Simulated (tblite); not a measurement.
## Geometry relaxation of C₅H₈F₃NSi (part 1 of 3)

System: C₅H₈F₃NSi.
Method: GFN2-xTB geometry optimisation, gas phase (tblite 0.8.0).

It belongs to a series of runs on one base structure; here: constitutional isomer.

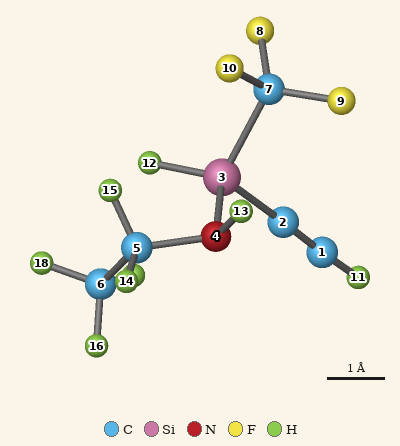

*The starting structure (ball-and-stick view, seen at a tilt; atoms are numbered from 1 in the order of the input).*

## Input file
```
{"job": {"kind": "relax", "xc": "GFN2-xTB", "basis": "xTB"}, "charge": 0, "multiplicity": 1}
C     -2.492700    -2.197400    -0.621100
C     -1.790500    -1.273400    -0.301300
Si    -0.691100     0.111900     0.200800
N      0.558100     0.342100    -1.054200
C      1.837700     0.314300    -0.377400
C      2.010100    -1.007800     0.312900
C     -1.699800     1.696800     0.194500
F     -2.472800     1.820300     1.336200
F     -2.396900     1.868000    -0.960400
F     -0.763900     2.718200     0.265000
H     -3.147100    -2.992100    -0.906500
H     -0.134400    -0.183500     1.503600
H      0.429100     1.247700    -1.526800
H      2.697900     0.517500    -1.071300
H      1.810900     1.101600     0.432700
H      2.596900    -1.719900    -0.300600
H      1.043000    -1.508200     0.497900
H      2.596600    -0.849900     1.254000
```

The first line tells a small driver script what to run in tblite; the rest is the geometry in Å.

Run on 1 CPU thread, shared host.

Launch command:
```bash
OMP_NUM_THREADS=1 python <driver script> task.json out
```

## What the program printed
```
step      E/eV     max force
  0    -912.81561    2.045
  1    -913.05228    0.951
  2    -913.16287    1.226
  3    -913.18441    3.150
  4    -913.26523    0.561
  5    -913.29607    0.724
  6    -913.35884    0.840
  7    -913.40447    0.570
  8    -913.44879    0.416
  9    -913.48095    0.348
 10    -913.50934    0.510
 11    -913.53220    0.432
 12    -913.54978    0.338
 13    -913.56188    0.289
 14    -913.57284    0.303
 15    -913.58515    0.391
 16    -913.59592    0.307
 17    -913.60227    0.235
 18    -913.60651    0.187
 19    -913.61059    0.193
 20    -913.61515    0.191
 21    -913.61957    0.161
 22    -913.62288    0.141
 23    -913.62544    0.154
 24    -913.62824    0.157
 25    -913.63162    0.143
 26    -913.63520    0.161
 27    -913.63863    0.191
 28    -913.64188    0.164
 29    -913.64472    0.142
 30    -913.64685    0.101
 31    -913.64864    0.126
 32    -913.65068    0.145
 33    -913.65343    0.144
 34    -913.65663    0.161
 35    -913.65982    0.163
 36    -913.66307    0.149
 37    -913.66673    0.197
 38    -913.67082    0.195
 39    -913.67486    0.141
 40    -913.67820    0.146
 41    -913.68097    0.132
 42    -913.68379    0.128
 43    -913.68671    0.128
 44    -913.68948    0.114
 45    -913.69187    0.124
 46    -913.69398    0.185
 47    -913.69642    0.132
 48    -913.69972    0.112
 49    -913.70176    0.088
 50    -913.70367    0.093
 51    -913.70573    0.117
 52    -913.70836    0.121
 53    -913.71198    0.142
 54    -913.71693    0.145
 55    -913.72289    0.274
 56    -913.73165    0.291
 57    -913.74020    0.346
 58    -913.75484    0.360
 59    -913.76622    0.428
 60    -913.77483    0.359
 61    -913.77690    0.502
 62    -913.78858    0.221
 63    -913.79449    0.139
 64    -913.80783    0.267
 65    -913.81224    0.184
 66    -913.81741    0.168
 67    -913.82275    0.163
 68    -913.82952    0.193
 69    -913.83592    0.249
 70    -913.84154    0.191
 71    -913.84537    0.166
 72    -913.84445    0.249
 73    -913.84923    0.236
 74    -913.85063    0.098
 75    -913.85306    0.071
 76    -913.85420    0.071
 77    -913.85547    0.082
 78    -913.85670    0.102
 79    -913.85845    0.095
 80    -913.86017    0.111
 81    -913.86184    0.117
 82    -913.86335    0.097
 83    -913.86489    0.083
 84    -913.86658    0.093
 85    -913.86814    0.096
 86    -913.86925    0.069
 87    -913.86999    0.064
 88    -913.87071    0.068
 89    -913.87182    0.100
 90    -913.87343    0.112
 91    -913.87526    0.095
 92    -913.87678    0.093
 93    -913.87794    0.080
 94    -913.87920    0.111
 95    -913.88114    0.131
 96    -913.88377    0.136
 97    -913.88665    0.110
 98    -913.88866    0.138
 99    -913.89055    0.106
100    -913.89251    0.134
101    -913.89467    0.116
102    -913.89651    0.124
103    -913.89803    0.098
104    -913.89920    0.079
105    -913.90046    0.087
106    -913.90170    0.122
107    -913.90257    0.168
108    -913.90344    0.112
109    -913.90425    0.081
110    -913.90495    0.055
111    -913.90539    0.057
112    -913.90623    0.119
113    -913.90718    0.127
114    -913.90831    0.094
115    -913.90931    0.089
116    -913.91030    0.089
117    -913.91184    0.109
118    -913.91439    0.150
119    -913.91837    0.230
120    -913.92267    0.228
121    -913.92731    0.137
122    -913.92861    0.255
123    -913.93069    0.111
124    -913.93234    0.093
125    -913.93440    0.084
126    -913.93571    0.087
127    -913.93674    0.081
128    -913.93780    0.079
129    -913.93852    0.055
130    -913.93897    0.097
131    -913.93928    0.085
132    -913.93954    0.043
133    -913.93981    0.033
134    -913.94022    0.040
135    -913.94052    0.044
136    -913.94100    0.054
137    -913.94170    0.066
138    -913.94288    0.088
139    -913.94458    0.119
140    -913.94669    0.115
141    -913.94671    0.232
142    -913.94868    0.123
143    -913.95003    0.101
144    -913.95081    0.064
145    -913.95156    0.057
146    -913.95296    0.042
147    -913.95355    0.042
148    -913.95406    0.061
149    -913.95440    0.045
150    -913.95469    0.114
151    -913.95538    0.090
152    -913.95611    0.047
153    -913.95682    0.064
154    -913.95745    0.047
155    -913.95841    0.051
156    -913.95922    0.060
157    -913.96004    0.058
158    -913.96078    0.049
159    -913.96126    0.052
160    -913.96148    0.024
161    -913.96156    0.020
162    -913.96161    0.013
163    -913.96165    0.012
164    -913.96166    0.014
165    -913.96168    0.015
166    -913.96169    0.012
167    -913.96170    0.011
168    -913.96170    0.008
```

## Trajectory as extended XYZ (Å, eV, eV/Å), 27 of the 169 frames kept, from step=0 to step=168
```
18
Properties=species:S:1:pos:R:3:forces:R:3 step=0 energy=-912.81561
C    -2.4927   -2.1974   -0.6211   -0.3090  -0.2460  -0.0970
C    -1.7905   -1.2734   -0.3013   -0.2680  -0.2660  -0.1430
Si   -0.6911    0.1119    0.2008    0.8220  -1.2730  -1.3730
N     0.5581    0.3421   -1.0542   -1.2870   0.5710   0.7520
C     1.8377    0.3143   -0.3774    0.6910   1.0430   0.4020
C     2.0101   -1.0078    0.3129    1.1530  -1.3580   0.4120
C    -1.6998    1.6968    0.1945    0.0450   0.9180   0.6210
F    -2.4728    1.8203    1.3362    0.2440   0.3060  -1.5920
F    -2.3969    1.8680   -0.9604    0.0430   0.3230   1.2620
F    -0.7639    2.7182    0.2650   -1.0640  -0.2060  -0.1010
H    -3.1471   -2.9921   -0.9065    0.3850   0.3980   0.1490
H    -0.1344   -0.1835    1.5036   -0.3170   0.4520   0.4400
H     0.4291    1.2477   -1.5268    0.2040  -0.5720  -0.0290
H     2.6979    0.5175   -1.0713   -0.8430  -0.0700   0.4780
H     1.8109    1.1016    0.4327    0.6070  -0.3160  -0.7520
H     2.5969   -1.7199   -0.3006   -0.2940   0.3990   0.2090
H     1.0430   -1.5082    0.4979    0.8770   0.2490   0.0270
H     2.5966   -0.8499    1.2540   -0.6880  -0.3550  -0.6640
18
Properties=species:S:1:pos:R:3:forces:R:3 step=6 energy=-913.35884
C    -2.5258   -2.2222   -0.6327   -0.5140  -0.6250  -0.2270
C    -1.8165   -1.3083   -0.3284    0.3560   0.4460   0.1120
Si   -0.6913    0.0569    0.1765   -0.1910   0.0480  -0.4220
N     0.5541    0.3748   -0.9781   -0.3450   0.0790   0.1780
C     1.8620    0.3213   -0.3469    0.3170   0.2600   0.0550
C     2.0771   -1.0357    0.3012    0.2020  -0.3560   0.2540
C    -1.6748    1.7100    0.2133   -0.3650   0.4650   0.1910
F    -2.5162    1.8623    1.2568    0.1090  -0.0150   0.0430
F    -2.4318    1.9103   -0.8765   -0.0450   0.0340  -0.2500
F    -0.8202    2.7708    0.2659   -0.1770  -0.1470   0.0330
H    -3.1631   -3.0175   -0.9123    0.0930   0.1210   0.0460
H    -0.2132   -0.1094    1.5340   -0.1440   0.1010   0.3420
H     0.4457    1.2043   -1.5618    0.0840  -0.3220   0.1070
H     2.6397    0.5220   -1.0807    0.0560  -0.0270  -0.1820
H     1.9205    1.1175    0.4124    0.2540  -0.1250  -0.0220
H     2.6352   -1.7257   -0.3354    0.0170   0.2490   0.1040
H     1.1238   -1.5166    0.5111    0.1750  -0.0310  -0.1120
H     2.5860   -0.9084    1.2596    0.1190  -0.1560  -0.2490
18
Properties=species:S:1:pos:R:3:forces:R:3 step=13 energy=-913.56188
C    -2.5695   -2.2513   -0.6578    0.0090   0.0200  -0.0040
C    -1.8542   -1.3274   -0.3697    0.0170   0.2120   0.0670
Si   -0.7891    0.0869    0.1879    0.0820   0.1180   0.0950
N     0.5695    0.4144   -0.7989   -0.0520   0.0180  -0.0630
C     1.9403    0.3094   -0.3223   -0.0030   0.0410   0.0480
C     2.1800   -1.0628    0.2973    0.1130  -0.1770  -0.0380
C    -1.7796    1.7715    0.2049   -0.0090   0.0750  -0.0230
F    -2.5922    1.9223    1.2708   -0.1810  -0.1180  -0.1920
F    -2.5120    1.9993   -0.9046   -0.1650  -0.0110   0.0950
F    -0.9250    2.8201    0.2847    0.0960  -0.0110  -0.0640
H    -3.1945   -3.0587   -0.9222    0.0680   0.0670   0.0020
H    -0.4176    0.0045    1.5974   -0.0430  -0.1360   0.0840
H     0.4833    1.0547   -1.5733   -0.0630   0.0120  -0.0130
H     2.6129    0.4895   -1.1650   -0.0220  -0.1280   0.0050
H     2.1422    1.0934    0.4134    0.0150   0.0580   0.1010
H     2.7505   -1.6867   -0.3753    0.1230  -0.1670  -0.1440
H     1.2312   -1.5589    0.4703   -0.0050  -0.0070   0.0400
H     2.7150   -1.0138    1.2401    0.0200   0.1340   0.0070
18
Properties=species:S:1:pos:R:3:forces:R:3 step=19 energy=-913.61059
C    -2.5540   -2.2151   -0.6564    0.0370   0.1090   0.0300
C    -1.8760   -1.2662   -0.3591   -0.0210   0.0160   0.0080
Si   -0.8043    0.1279    0.2189    0.0720   0.0080   0.1790
N     0.5767    0.4371   -0.7374    0.0050  -0.0080   0.0200
C     1.9644    0.2915   -0.3113   -0.0790  -0.0330  -0.0790
C     2.2337   -1.0939    0.2778   -0.0450   0.0710  -0.0260
C    -1.8304    1.7929    0.1843    0.0190  -0.1190  -0.0520
F    -2.6674    1.9129    1.2326   -0.0130   0.0460   0.0210
F    -2.5816    2.0309   -0.9112    0.0750  -0.0450  -0.0240
F    -0.9606    2.8289    0.2715   -0.1530   0.1050   0.0070
H    -3.1642   -3.0294   -0.9219   -0.0030  -0.0200  -0.0390
H    -0.4996   -0.0156    1.6473   -0.0060  -0.0020  -0.1000
H     0.4757    1.0009   -1.5676    0.0210   0.0180   0.0050
H     2.6011    0.4414   -1.1828    0.0280   0.0950  -0.0380
H     2.2065    1.0679    0.4244    0.0180  -0.0340  -0.0250
H     2.8098   -1.7090   -0.4054   -0.0060  -0.0340  -0.0280
H     1.2853   -1.5841    0.4622   -0.0020  -0.1230   0.0720
H     2.7760   -1.0128    1.2117    0.0540  -0.0510   0.0700
18
Properties=species:S:1:pos:R:3:forces:R:3 step=26 energy=-913.63520
C    -2.5471   -2.1622   -0.6506    0.0280   0.0190  -0.0100
C    -1.8839   -1.2098   -0.3342   -0.0140  -0.0550  -0.0020
Si   -0.7963    0.1602    0.2631    0.0110   0.0040  -0.0060
N     0.5768    0.4470   -0.7088    0.0390  -0.0650   0.0920
C     1.9695    0.2676   -0.3177    0.0100   0.0070   0.0090
C     2.2563   -1.1253    0.2693   -0.0170   0.1440  -0.0710
C    -1.8535    1.8004    0.1805   -0.0200   0.0530   0.0050
F    -2.7232    1.9089    1.2038   -0.0830  -0.0280   0.0020
F    -2.5779    1.9753   -0.9446    0.0030  -0.0870  -0.0190
F    -1.0591    2.8932    0.2655    0.0330   0.0400  -0.0030
H    -3.1297   -2.9884   -0.9414   -0.0390   0.0110  -0.0240
H    -0.5161   -0.0294    1.6810    0.0640   0.0640   0.0510
H     0.4695    0.9867   -1.5533    0.0150   0.0240  -0.0130
H     2.5877    0.4494   -1.2006   -0.0040  -0.1250   0.0200
H     2.2422    1.0371    0.4147   -0.0190  -0.0410   0.0540
H     2.8268   -1.7320   -0.4326   -0.0860   0.0250   0.0820
H     1.3231   -1.6423    0.4908    0.1170   0.0870  -0.0450
H     2.8263   -1.0301    1.1929   -0.0390  -0.0780  -0.1230
18
Properties=species:S:1:pos:R:3:forces:R:3 step=32 energy=-913.65068
C    -2.5398   -2.1297   -0.6562    0.0040   0.0000  -0.0040
C    -1.8802   -1.1848   -0.3097    0.0200  -0.0220   0.0320
Si   -0.7908    0.1829    0.3026   -0.0130  -0.0310  -0.0580
N     0.5796    0.4464   -0.6780    0.0280   0.0090   0.0180
C     1.9754    0.2597   -0.3138    0.0800  -0.0630   0.0380
C     2.2723   -1.1319    0.2526    0.0030  -0.0930   0.0370
C    -1.8705    1.8095    0.1862   -0.0550  -0.0030  -0.0060
F    -2.7863    1.9034    1.1717   -0.0140  -0.0200  -0.0060
F    -2.5619    1.9000   -0.9696   -0.0170   0.0150  -0.0510
F    -1.1389    2.9470    0.2597    0.0070  -0.0940  -0.0050
H    -3.1240   -2.9498   -0.9674    0.0060   0.0660  -0.0040
H    -0.4959    0.0013    1.7140    0.0550   0.0500   0.1240
H     0.4709    0.9766   -1.5276   -0.0280   0.0370  -0.0400
H     2.5796    0.4148   -1.2089    0.0070   0.0820   0.0150
H     2.2643    1.0140    0.4277    0.0180   0.0240  -0.0470
H     2.8201   -1.7463   -0.4568   -0.0460   0.0240  -0.0500
H     1.3485   -1.6473    0.4935   -0.0490   0.0170   0.0160
H     2.8688   -1.0594    1.1579   -0.0060   0.0000  -0.0070
18
Properties=species:S:1:pos:R:3:forces:R:3 step=39 energy=-913.67486
C    -2.5174   -2.0738   -0.6597   -0.0230   0.0100   0.0380
C    -1.8362   -1.1793   -0.2308    0.0560  -0.0160   0.0530
Si   -0.7542    0.1994    0.3752   -0.0610   0.0330  -0.0100
N     0.5954    0.4558   -0.6416   -0.0690   0.0690   0.0340
C     1.9958    0.2465   -0.3027   -0.0220   0.1330  -0.0280
C     2.2686   -1.1580    0.2321   -0.0080  -0.0070  -0.0030
C    -1.9205    1.7688    0.1693    0.0830  -0.0420   0.0020
F    -2.8918    1.8646    1.1023    0.0840  -0.0640  -0.0850
F    -2.5488    1.8033   -1.0276    0.0260  -0.0040   0.0560
F    -1.2236    2.9279    0.2455   -0.0400  -0.0290   0.0000
H    -3.1334   -2.8482   -1.0211    0.0320   0.0320   0.0020
H    -0.4051    0.1150    1.7955   -0.0710   0.0290  -0.1180
H     0.4670    0.9909   -1.4874    0.0190  -0.0060   0.0240
H     2.5921    0.4224   -1.1968    0.0150  -0.0140  -0.1090
H     2.3093    0.9956    0.4305   -0.0010   0.0070   0.1350
H     2.7438   -1.7729   -0.5245   -0.0240  -0.0770  -0.0270
H     1.3342   -1.6273    0.5173   -0.0370  -0.0550   0.0330
H     2.9161   -1.1243    1.1024    0.0380  -0.0010   0.0030
```

Cost: the GFN2-xTB geometry optimisation behind this (18 atoms in its input) needed 1.5 s (wall time) on one thread of Arm Neoverse V1, with a peak memory of 0.18 GiB. The machine was shared with other jobs.
